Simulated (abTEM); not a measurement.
# Atom columns of Ge along [001]: a STEM simulation

Ge (space group P6₃/mmc, No. 194); a = 4.077 Å and c = 6.692 Å. Multislice simulation (abTEM) with 200 keV electrons focused to a probe of 21 mrad half-angle, through 27 Å of crystal along [001], averaged over 2 snapshots of vibrating atoms. The potential is that of free atoms plus the change by bonding from a density by PBE in GPAW (a 450 eV cutoff and 5 × 5 × 3 k-points). The annular bright-field detector collects from 10 to 21 mrad. Columns that are equal by symmetry are averaged. Symbols in the lower left quarter mark the atom columns.

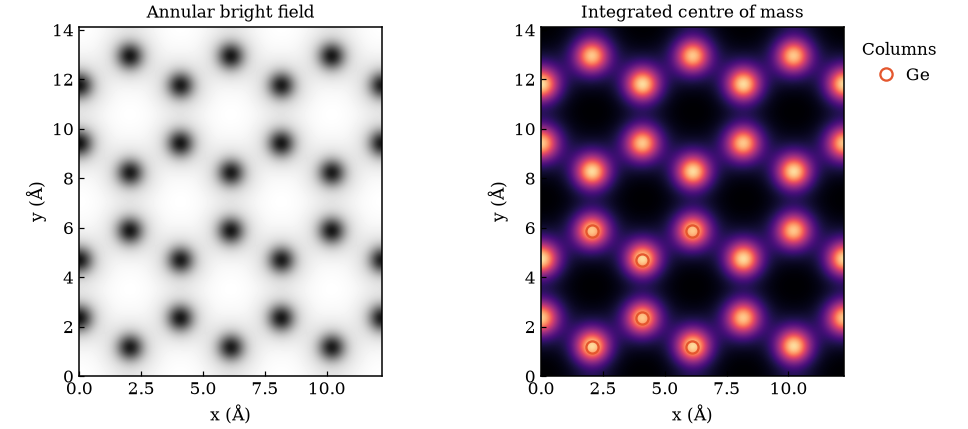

In the annular bright field atoms are dark: the Ge column lies about 43 % under the open gap. The integrated centre-of-mass signal is built from the deflection of the beam and is bright on the atoms.

Ge normally takes another structure (Fd3̄m).

The run (abTEM, STEM image, Ge) took 15 s on 1 thread of Arm Neoverse V2, shared host.
